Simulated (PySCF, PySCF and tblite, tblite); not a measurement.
# butyl methyl sulfide (C₅H₁₂S): thermal averages from dynamics, part 3 of 4

PySCF and tblite. Atoms count from 0. Earlier steps stand in the parts before.

## 14. Shieldings, MD frame at 3724.5 fs, 350 K: PBE0/pcSseg-1 in chloroform

The job: settings as JSON, then the geometry in Å.

```
{"job": {"kind": "nmr", "xc": "PBE0", "basis": "pcSseg-1", "pop": false, "solvent": "chloroform"}, "charge": 0, "multiplicity": 1}
C     -1.917864    -0.608470     0.990786
C     -1.011114    -0.705766    -0.199491
C      0.414207    -1.022500     0.198353
C      1.234898    -1.103785    -1.048205
S      1.913405     0.551764    -1.487230
C      3.214302     0.722065    -0.162327
H     -1.845410    -1.502055     1.506622
H     -1.573378     0.230987     1.611301
H     -2.964600    -0.297788     0.610066
H     -0.998350     0.338726    -0.709263
H     -1.380352    -1.515221    -0.811050
H      0.502331    -2.058228     0.656921
H      0.752217    -0.351517     0.941191
H      2.064769    -1.763648    -0.923224
H      0.707573    -1.528311    -1.945826
H      4.110888     0.246480    -0.537916
H      3.323717     1.827230    -0.143645
H      2.996245     0.303591     0.792838
```

The log of the run:

```text
coarse grid: 14496 points
cycle   1  E = -595.4170865969  dE =  3.397e-01  |g| = 3.754e-01  |ddm| = 3.554e+00
cycle   2  E = -595.4142213282  dE =  2.865e-03  |g| = 4.036e-01  |ddm| = 7.184e-01
cycle   3  E = -595.4570007155  dE = -4.278e-02  |g| = 3.357e-02  |ddm| = 3.588e-01
cycle   4  E = -595.4572451951  dE = -2.445e-04  |g| = 1.641e-02  |ddm| = 5.938e-02
cycle   5  E = -595.4573066255  dE = -6.143e-05  |g| = 3.820e-03  |ddm| = 2.059e-02
cycle   6  E = -595.4573096676  dE = -3.042e-06  |g| = 1.257e-03  |ddm| = 3.798e-03
final grid: 132256 points
cycle   7  E = -595.4959439252  dE = -3.554e-05  |g| = 9.124e-03  |ddm| = 2.682e-02
cycle   8  E = -595.4959333146  dE =  1.061e-05  |g| = 1.118e-02  |ddm| = 1.634e-02
cycle   9  E = -595.4959650814  dE = -3.177e-05  |g| = 4.373e-04  |ddm| = 9.355e-03
cycle  10  E = -595.4959651250  dE = -4.360e-08  |g| = 1.785e-04  |ddm| = 5.696e-04
cycle  11  E = -595.4959651324  dE = -7.463e-09  |g| = 3.734e-05  |ddm| = 1.529e-04
cycle  12  E = -595.4959651328  dE = -3.452e-10  |g| = 1.009e-05  |ddm| = 4.359e-05
converged SCF energy = -595.4959651328

GIAO shielding tensors (ppm)
atom      isotropic    diamagn.    paramagn.     s11        s22        s33       span
  0 C      165.807     249.280     -83.473    149.763    163.632    184.027     34.263
  1 C      151.658     249.372     -97.714    134.545    159.900    160.527     25.982
  2 C      151.625     248.896     -97.271    135.008    146.533    173.333     38.326
  3 C      146.292     249.967    -103.675    130.964    144.227    163.685     32.721
  4 S      520.533    1056.972    -536.439    378.724    472.070    710.806    332.081
  5 C      165.894     247.914     -82.020    144.967    160.276    192.440     47.473
  6 H       31.563      31.183       0.380     27.240     29.976     37.474     10.234
  7 H       30.354      30.714      -0.360     26.149     29.377     35.535      9.386
  8 H       28.679      27.218       1.461     24.198     26.141     35.698     11.499
  9 H       28.087      30.629      -2.542     22.987     29.784     31.489      8.502
 10 H       30.278      32.632      -2.354     25.117     30.711     35.006      9.889
 11 H       29.132      31.321      -2.188     24.072     28.158     35.166     11.094
 12 H       31.180      34.215      -3.036     26.598     32.379     34.562      7.965
 13 H       29.383      31.959      -2.577     23.725     29.131     35.291     11.566
 14 H       28.826      30.235      -1.409     23.610     27.881     34.989     11.379
 15 H       29.148      27.735       1.412     23.118     27.215     37.110     13.992
 16 H       29.060      27.957       1.104     23.240     26.168     37.773     14.533
 17 H       30.245      31.199      -0.954     25.322     29.862     35.552     10.230
```

Run time: 16 s. Hardware: 1 thread of Arm Neoverse V2, shared host; peak memory 0.92 GiB.

In short: HOMO -6.32 eV, LUMO 1.09 eV; dipole 2.34 D.

## 15. Shieldings, MD frame at 4975.5 fs, 350 K: PBE0/pcSseg-1 in chloroform

The job: settings as JSON, then the geometry in Å.

```
{"job": {"kind": "nmr", "xc": "PBE0", "basis": "pcSseg-1", "pop": false, "solvent": "chloroform"}, "charge": 0, "multiplicity": 1}
C     -0.128850    -0.163415     0.731974
C      1.196362     0.472643     0.235666
C      2.424912    -0.322312     0.770005
C      3.780963     0.238610     0.192976
S      4.523379     1.585583     1.163846
C      4.889119     0.649321     2.664311
H     -0.192594    -1.216234     0.425020
H     -0.020008    -0.139452     1.798350
H     -1.062178     0.296977     0.473128
H      1.350265     1.562299     0.369029
H      1.141623     0.374197    -0.894552
H      2.220776    -1.382323     0.484267
H      2.414696    -0.288772     1.866787
H      4.590744    -0.545620     0.143092
H      3.723951     0.574443    -0.807652
H      3.941394     0.583445     3.213327
H      5.367090    -0.290182     2.415627
H      5.629591     1.205189     3.237259
```

The log of the run:

```text
coarse grid: 14496 points
cycle   1  E = -595.4316807043  dE =  2.094e-01  |g| = 3.407e-01  |ddm| = 3.528e+00
cycle   2  E = -595.4331927017  dE = -1.512e-03  |g| = 3.484e-01  |ddm| = 6.437e-01
cycle   3  E = -595.4649975859  dE = -3.180e-02  |g| = 3.238e-02  |ddm| = 3.004e-01
cycle   4  E = -595.4652338202  dE = -2.362e-04  |g| = 1.391e-02  |ddm| = 5.264e-02
cycle   5  E = -595.4652781976  dE = -4.438e-05  |g| = 3.252e-03  |ddm| = 1.775e-02
cycle   6  E = -595.4652804148  dE = -2.217e-06  |g| = 8.527e-04  |ddm| = 2.849e-03
final grid: 132256 points
cycle   7  E = -595.5050685863  dE = -3.450e-05  |g| = 9.582e-03  |ddm| = 2.800e-02
cycle   8  E = -595.5050585677  dE =  1.002e-05  |g| = 1.146e-02  |ddm| = 1.722e-02
cycle   9  E = -595.5050918448  dE = -3.328e-05  |g| = 5.096e-04  |ddm| = 9.738e-03
cycle  10  E = -595.5050919031  dE = -5.830e-08  |g| = 1.956e-04  |ddm| = 6.283e-04
cycle  11  E = -595.5050919124  dE = -9.270e-09  |g| = 3.757e-05  |ddm| = 1.727e-04
cycle  12  E = -595.5050919128  dE = -3.331e-10  |g| = 1.341e-05  |ddm| = 4.831e-05
converged SCF energy = -595.5050919128

GIAO shielding tensors (ppm)
atom      isotropic    diamagn.    paramagn.     s11        s22        s33       span
  0 C      171.305     248.174     -76.869    153.753    170.053    190.110     36.358
  1 C      157.225     250.289     -93.064    136.759    159.426    175.489     38.731
  2 C      150.327     250.204     -99.877    131.640    147.585    171.755     40.115
  3 C      144.663     240.701     -96.037    135.028    138.405    160.558     25.530
  4 S      573.185    1054.130    -480.946    452.459    511.220    755.874    303.415
  5 C      166.100     248.911     -82.811    141.204    169.286    187.811     46.607
  6 H       30.558      32.122      -1.564     26.102     29.045     36.526     10.424
  7 H       31.138      32.291      -1.153     26.087     30.312     37.014     10.927
  8 H       30.726      31.780      -1.054     26.265     27.458     38.454     12.189
  9 H       29.551      31.709      -2.158     24.447     30.439     33.766      9.319
 10 H       29.443      32.995      -3.552     24.251     29.400     34.677     10.426
 11 H       29.604      32.058      -2.455     24.410     29.511     34.890     10.481
 12 H       29.826      32.975      -3.149     24.387     31.790     33.301      8.915
 13 H       28.052      27.427       0.625     21.481     28.145     34.532     13.051
 14 H       29.977      28.981       0.996     24.479     29.323     36.130     11.650
 15 H       28.246      29.256      -1.011     21.990     27.655     35.092     13.102
 16 H       29.995      27.605       2.390     25.659     27.440     36.885     11.226
 17 H       29.448      24.975       4.473     24.420     26.308     37.617     13.197
```

It took 16 s on 1 thread of Arm Neoverse V2, shared host; peak memory 0.99 GiB.

In short: HOMO -6.32 eV, LUMO 1.26 eV; dipole 2.19 D.

## 16. Shieldings, MD frame at 6225 fs, 350 K: PBE0/pcSseg-1 in chloroform

The job: settings as JSON, then the geometry in Å.

```
{"job": {"kind": "nmr", "xc": "PBE0", "basis": "pcSseg-1", "pop": false, "solvent": "chloroform"}, "charge": 0, "multiplicity": 1}
C      1.563257     0.272816    -1.538314
C      2.953408     0.576635    -1.013181
C      3.693249    -0.483084    -0.171341
C      5.181981    -0.028494    -0.111222
S      5.616706     0.841164     1.378518
C      5.345920    -0.430823     2.672861
H      1.371600    -0.708655    -1.957345
H      0.825242     0.404190    -0.778665
H      1.276548     1.060567    -2.209633
H      2.845840     1.451384    -0.307726
H      3.557677     0.825383    -1.822794
H      3.760992    -1.503334    -0.566228
H      3.289926    -0.494961     0.817845
H      5.836813    -0.846250    -0.207276
H      5.449963     0.729304    -0.888881
H      4.282123    -0.583905     2.958010
H      5.971004    -1.304392     2.499293
H      5.750655    -0.051583     3.596840
```

The log of the run:

```text
coarse grid: 14496 points
cycle   1  E = -595.4174430576  dE =  3.761e-01  |g| = 3.684e-01  |ddm| = 3.572e+00
cycle   2  E = -595.4188415589  dE = -1.399e-03  |g| = 3.761e-01  |ddm| = 6.958e-01
cycle   3  E = -595.4558070864  dE = -3.697e-02  |g| = 3.207e-02  |ddm| = 3.306e-01
cycle   4  E = -595.4560396416  dE = -2.326e-04  |g| = 1.401e-02  |ddm| = 5.376e-02
cycle   5  E = -595.4560840243  dE = -4.438e-05  |g| = 3.211e-03  |ddm| = 1.835e-02
cycle   6  E = -595.4560861153  dE = -2.091e-06  |g| = 8.818e-04  |ddm| = 2.857e-03
final grid: 132256 points
cycle   7  E = -595.4961003155  dE = -3.746e-05  |g| = 9.407e-03  |ddm| = 2.823e-02
cycle   8  E = -595.4960918140  dE =  8.502e-06  |g| = 1.105e-02  |ddm| = 1.658e-02
cycle   9  E = -595.4961226524  dE = -3.084e-05  |g| = 4.383e-04  |ddm| = 9.296e-03
cycle  10  E = -595.4961226951  dE = -4.268e-08  |g| = 1.779e-04  |ddm| = 5.556e-04
cycle  11  E = -595.4961227026  dE = -7.494e-09  |g| = 3.201e-05  |ddm| = 1.479e-04
cycle  12  E = -595.4961227028  dE = -2.523e-10  |g| = 8.360e-06  |ddm| = 3.816e-05
converged SCF energy = -595.4961227028

GIAO shielding tensors (ppm)
atom      isotropic    diamagn.    paramagn.     s11        s22        s33       span
  0 C      177.164     254.430     -77.266    160.680    172.980    197.830     37.150
  1 C      158.199     248.503     -90.304    130.633    170.321    173.644     43.011
  2 C      156.100     239.197     -83.097    142.857    146.709    178.735     35.879
  3 C      147.593     246.525     -98.932    123.767    153.526    165.486     41.718
  4 S      550.549    1051.279    -500.730    402.928    539.646    709.074    306.146
  5 C      167.788     238.128     -70.340    148.364    157.871    197.129     48.765
  6 H       31.033      33.494      -2.461     26.576     28.741     37.783     11.207
  7 H       31.285      36.665      -5.379     26.606     29.412     37.838     11.232
  8 H       30.970      33.125      -2.154     25.914     28.382     38.614     12.700
  9 H       28.719      30.848      -2.129     23.131     30.954     32.072      8.941
 10 H       31.568      33.555      -1.987     24.851     34.094     35.760     10.909
 11 H       29.947      31.379      -1.432     24.746     29.289     35.806     11.061
 12 H       30.632      31.091      -0.459     25.771     30.932     35.191      9.419
 13 H       29.441      27.836       1.605     23.006     30.048     35.271     12.265
 14 H       29.277      26.629       2.648     23.712     28.874     35.244     11.532
 15 H       28.586      28.825      -0.240     23.109     27.235     35.413     12.304
 16 H       29.552      24.418       5.134     24.603     26.596     37.458     12.855
 17 H       30.093      23.110       6.983     25.258     26.778     38.242     12.984
```

Wall time 17 s (1 thread of Arm Neoverse V2, shared host); peak memory 0.92 GiB.

Key values: HOMO -6.30 eV, LUMO 1.31 eV; dipole 1.98 D.

## 17. Shieldings, MD frame at 7476 fs, 350 K: PBE0/pcSseg-1 in chloroform

The job: settings as JSON, then the geometry in Å.

```
{"job": {"kind": "nmr", "xc": "PBE0", "basis": "pcSseg-1", "pop": false, "solvent": "chloroform"}, "charge": 0, "multiplicity": 1}
C      3.078211     1.436396    -0.126498
C      4.052391     0.399615    -0.762039
C      3.850543    -0.886726     0.026883
C      5.047264    -1.820381     0.109107
S      6.656668    -1.274625     0.804175
C      6.168462    -0.720709     2.468126
H      2.119549     1.035808     0.094819
H      3.406611     1.791515     0.861789
H      2.968498     2.320832    -0.764129
H      5.066061     0.682561    -0.574692
H      3.795602     0.273221    -1.769056
H      3.005860    -1.478500    -0.332879
H      3.590515    -0.666911     1.066887
H      4.855881    -2.717799     0.613053
H      5.327309    -1.984458    -0.948827
H      5.765388    -1.528407     3.026670
H      7.031906    -0.204941     2.945759
H      5.349674    -0.028686     2.323124
```

The log of the run:

```text
coarse grid: 14496 points
cycle   1  E = -595.4253249625  dE =  3.644e-01  |g| = 3.622e-01  |ddm| = 3.577e+00
cycle   2  E = -595.4266096724  dE = -1.285e-03  |g| = 3.705e-01  |ddm| = 6.775e-01
cycle   3  E = -595.4622305503  dE = -3.562e-02  |g| = 3.454e-02  |ddm| = 3.250e-01
cycle   4  E = -595.4625063887  dE = -2.758e-04  |g| = 1.379e-02  |ddm| = 5.965e-02
cycle   5  E = -595.4625486368  dE = -4.225e-05  |g| = 3.587e-03  |ddm| = 1.964e-02
cycle   6  E = -595.4625512522  dE = -2.615e-06  |g| = 1.048e-03  |ddm| = 3.627e-03
final grid: 132256 points
cycle   7  E = -595.5025294950  dE = -4.408e-05  |g| = 9.294e-03  |ddm| = 3.038e-02
cycle   8  E = -595.5025208853  dE =  8.610e-06  |g| = 1.097e-02  |ddm| = 1.642e-02
cycle   9  E = -595.5025512526  dE = -3.037e-05  |g| = 4.562e-04  |ddm| = 9.300e-03
cycle  10  E = -595.5025512990  dE = -4.641e-08  |g| = 1.970e-04  |ddm| = 6.332e-04
cycle  11  E = -595.5025513082  dE = -9.187e-09  |g| = 3.951e-05  |ddm| = 1.752e-04
cycle  12  E = -595.5025513085  dE = -3.768e-10  |g| = 1.031e-05  |ddm| = 4.718e-05
converged SCF energy = -595.5025513085

GIAO shielding tensors (ppm)
atom      isotropic    diamagn.    paramagn.     s11        s22        s33       span
  0 C      169.591     251.591     -82.001    151.947    162.224    194.601     42.654
  1 C      173.998     251.181     -77.183    163.102    177.268    181.623     18.521
  2 C      158.753     247.027     -88.274    134.087    155.490    186.683     52.596
  3 C      151.159     238.206     -87.048    125.174    157.672    170.630     45.457
  4 S      591.706    1050.992    -459.286    432.882    553.967    788.269    355.386
  5 C      173.518     257.603     -84.084    157.828    174.128    188.599     30.771
  6 H       31.590      37.631      -6.041     27.433     29.920     37.418      9.985
  7 H       30.626      31.446      -0.820     26.171     29.541     36.167      9.997
  8 H       30.542      31.332      -0.790     25.472     27.309     38.845     13.374
  9 H       30.390      30.303       0.087     24.952     30.897     35.319     10.367
 10 H       31.457      33.154      -1.697     26.208     29.717     38.446     12.238
 11 H       29.951      35.111      -5.160     24.628     29.089     36.135     11.507
 12 H       30.492      34.707      -4.215     25.513     32.087     33.877      8.365
 13 H       29.426      28.271       1.155     20.979     30.461     36.838     15.859
 14 H       29.169      24.621       4.549     22.713     28.886     35.909     13.197
 15 H       30.429      29.869       0.560     25.457     27.456     38.374     12.916
 16 H       29.183      25.799       3.384     24.204     25.779     37.567     13.363
 17 H       29.518      33.884      -4.366     22.462     30.599     35.492     13.030
```

Wall time 16 s (1 thread of Arm Neoverse V2, shared host); peak memory 0.99 GiB.

This run: HOMO -6.31 eV, LUMO 1.13 eV; dipole 2.37 D.

## 18. Langevin dynamics, 500 K

The job: settings as JSON, then the geometry in Å.

```
{"job": {"dt": 1.5, "steps": 5000, "equilibration": 400, "friction": 0.005, "h_mass": 4.0, "temperature": 500, "xc": "GFN2-xTB", "basis": "xTB", "kind": "md"}, "charge": 0, "multiplicity": 1}
C     -2.430139     0.897797    -0.248547
C     -1.338834    -0.121134    -0.548924
C     -0.410938    -0.326252     0.645286
C      0.708542    -1.310456     0.341494
S      1.842602    -0.747014    -0.972234
C      2.760656     0.533173    -0.070831
H     -3.028791     0.578227     0.602225
H     -1.995919     1.867817    -0.015243
H     -3.087726     1.015273    -1.106260
H     -0.748889     0.213861    -1.404492
H     -1.794414    -1.077310    -0.816255
H     -0.983769    -0.711812     1.493521
H      0.013116     0.634681     0.946433
H      1.315066    -1.510041     1.225986
H      0.301641    -2.250859    -0.029563
H      3.541099     0.883140    -0.737900
H      2.100586     1.356499     0.185770
H      3.201073     0.099679     0.822918
```

The log of the run:

```text
t/fs     T/K   E - E0/eV
     0.0    491.2    -0.0000
   337.5    469.9     1.0652
   675.0    361.7     0.8819
  1012.5    646.6     0.8699
  1350.0    520.5     1.0206
  1687.5    475.0     1.0119
  2025.0    465.5     0.7620
  2362.5    612.4     0.8774
  2700.0    375.5     0.8809
  3037.5    515.7     1.4062
  3375.0    496.2     0.7971
  3712.5    458.6     0.8668
  4050.0    327.2     1.0339
  4387.5    439.8     0.9758
  4725.0    418.6     0.9345
  5062.5    570.5     0.7801
  5400.0    430.0     0.9941
  5737.5    548.2     1.0848
  6075.0    494.2     0.9132
  6412.5    387.6     1.0504
  6750.0    522.2     1.0561
  7087.5    418.3     0.9822
  7425.0    436.5     0.8936
  7762.5    436.8     0.8446
  8100.0    526.8     1.2498
```

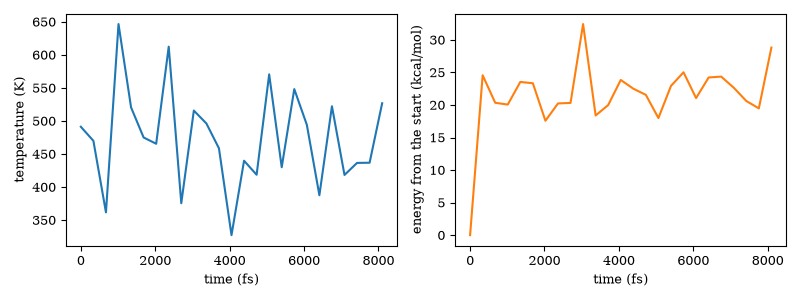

Temperature and potential energy of the stored frames.

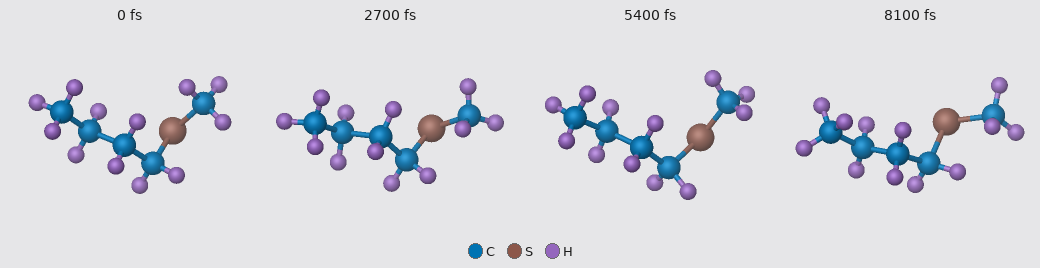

Frames of the run.

## 19. Shieldings, MD frame at 1224 fs, 500 K: PBE0/pcSseg-1 in chloroform

The job: settings as JSON, then the geometry in Å.

```
{"job": {"kind": "nmr", "xc": "PBE0", "basis": "pcSseg-1", "pop": false, "solvent": "chloroform"}, "charge": 0, "multiplicity": 1}
C     -1.623938    -1.684166     0.967010
C     -0.454024    -2.502472     0.321213
C      0.431034    -3.192589     1.353162
C      1.566062    -3.793965     0.677053
S      2.735956    -2.505058    -0.079543
C      3.454071    -1.764067     1.356011
H     -2.331286    -2.378619     1.479377
H     -1.222329    -0.874891     1.621348
H     -2.180432    -1.011710     0.365138
H      0.051355    -1.902877    -0.396467
H     -0.883751    -3.349984    -0.218500
H     -0.116407    -4.015478     1.791534
H      0.761158    -2.498510     2.122581
H      2.034914    -4.500481     1.393463
H      1.186747    -4.452484    -0.144171
H      4.471468    -1.354646     1.261540
H      2.807331    -0.966595     1.740294
H      3.614635    -2.574158     2.157500
```

The log of the run:

```text
coarse grid: 14496 points
cycle   1  E = -595.4169136901  dE =  3.354e-01  |g| = 3.646e-01  |ddm| = 3.562e+00
cycle   2  E = -595.4163760420  dE =  5.376e-04  |g| = 3.822e-01  |ddm| = 6.947e-01
cycle   3  E = -595.4545946072  dE = -3.822e-02  |g| = 3.278e-02  |ddm| = 3.413e-01
cycle   4  E = -595.4548341999  dE = -2.396e-04  |g| = 1.435e-02  |ddm| = 5.610e-02
cycle   5  E = -595.4548800935  dE = -4.589e-05  |g| = 4.281e-03  |ddm| = 1.935e-02
cycle   6  E = -595.4548840248  dE = -3.931e-06  |g| = 1.253e-03  |ddm| = 4.258e-03
final grid: 132256 points
cycle   7  E = -595.4938212667  dE = -3.051e-05  |g| = 9.038e-03  |ddm| = 2.543e-02
cycle   8  E = -595.4938123387  dE =  8.928e-06  |g| = 1.082e-02  |ddm| = 1.635e-02
cycle   9  E = -595.4938419679  dE = -2.963e-05  |g| = 4.365e-04  |ddm| = 9.108e-03
cycle  10  E = -595.4938420086  dE = -4.069e-08  |g| = 1.918e-04  |ddm| = 5.615e-04
cycle  11  E = -595.4938420175  dE = -8.890e-09  |g| = 3.651e-05  |ddm| = 1.699e-04
cycle  12  E = -595.4938420178  dE = -3.126e-10  |g| = 1.283e-05  |ddm| = 4.855e-05
converged SCF energy = -595.4938420178

GIAO shielding tensors (ppm)
atom      isotropic    diamagn.    paramagn.     s11        s22        s33       span
  0 C      171.139     250.081     -78.942    151.279    166.361    195.779     44.500
  1 C      160.794     244.430     -83.636    138.780    165.803    177.800     39.021
  2 C      155.589     250.027     -94.438    144.280    154.045    168.441     24.161
  3 C      131.049     249.500    -118.451    110.479    122.409    160.260     49.781
  4 S      561.734    1055.323    -493.589    409.262    485.360    790.581    381.319
  5 C      168.706     248.306     -79.600    149.533    166.406    190.180     40.647
  6 H       29.913      29.503       0.409     25.155     27.621     36.962     11.807
  7 H       30.163      31.774      -1.611     25.542     29.102     35.846     10.304
  8 H       30.983      32.705      -1.722     26.932     27.740     38.277     11.346
  9 H       30.088      31.534      -1.446     24.030     31.195     35.039     11.009
 10 H       30.598      32.023      -1.426     25.919     29.770     36.104     10.186
 11 H       30.106      30.536      -0.430     24.693     29.261     36.362     11.669
 12 H       30.299      31.806      -1.508     25.749     31.575     33.572      7.824
 13 H       28.270      27.371       0.899     22.552     27.783     34.477     11.925
 14 H       28.523      28.767      -0.245     23.454     27.565     34.548     11.094
 15 H       29.072      26.794       2.278     24.351     25.531     37.335     12.985
 16 H       28.794      31.377      -2.583     22.259     27.901     36.222     13.963
 17 H       28.433      25.627       2.807     23.351     26.463     35.486     12.135
```

It took 17 s on 1 thread of Arm Neoverse V2, shared host; peak memory 0.92 GiB.

In short: HOMO -6.37 eV, LUMO 1.08 eV; dipole 2.20 D.

(Part 3 of 4 ends here.)
